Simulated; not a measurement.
# How bonds meet in amorphous 88HfO₂–12Y₂O₃ (mol %)

Amorphous 88HfO₂–12Y₂O₃ (mol %) at 8.36 g/cm³. 81 atoms were held at 5000 K as a melt, then quenched to 300 K at 50 K/ps, with the pair potential of Pedone and co-workers (2006); then Hf took the place of Zr and Y took the place of Er. After that cell and atoms were relaxed with PBE, which took the density from 7.67 to 8.36 g/cm³.

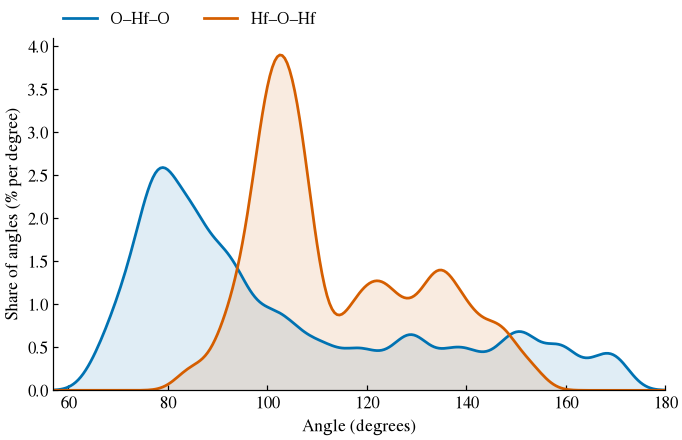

The O–Hf–O angles average 103.1° with a standard deviation of 29.3°; 17 of the 22 Hf atoms have six neighbours and 5 seven, counted to 2.6 Å. The Hf–O–Hf angles average 114.1° with a standard deviation of 17.0°. The curves are smoothed by 3°.

Unless a measurement is named, the values are calculated.

The run (cell relaxation, PBE, Y6Hf22O53, 81 atoms, k-mesh 1×1×1, cutoff 420 eV) took 2.4 min on 4 threads of Intel Xeon 6975P-C (Granite Rapids), shared host.
